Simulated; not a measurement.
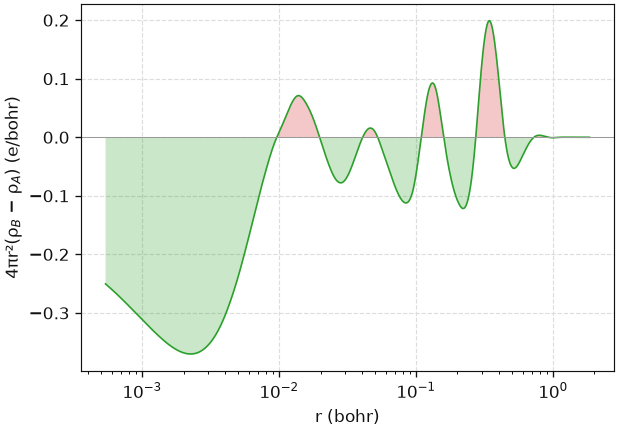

The neptunium ion Np³²⁺ in [Kr] 4d10 4f14 5s1 was computed by two methods: MS2 meta-GGA; PW91. Both runs are scalar-relativistic and spherical. Computed with the in-house radial solver.

The plot shows the radial density of run B less that of run A; on the logarithmic r axis, areas aren't charges.

A is PW91 and B is MS2 meta-GGA.

Question: Where does the charge move between the methods?

Answer: B holds 0.024 electrons more than A where the difference is positive (most at r = 0.34 bohr) and as many fewer where it is negative (most at r = 0.0022 bohr), out of 61 electrons.

Time and hardware: of two timed runs behind this, the shorter needed 0.14 s of wall time and the longer 0.18 s, on one thread (processor not recorded).
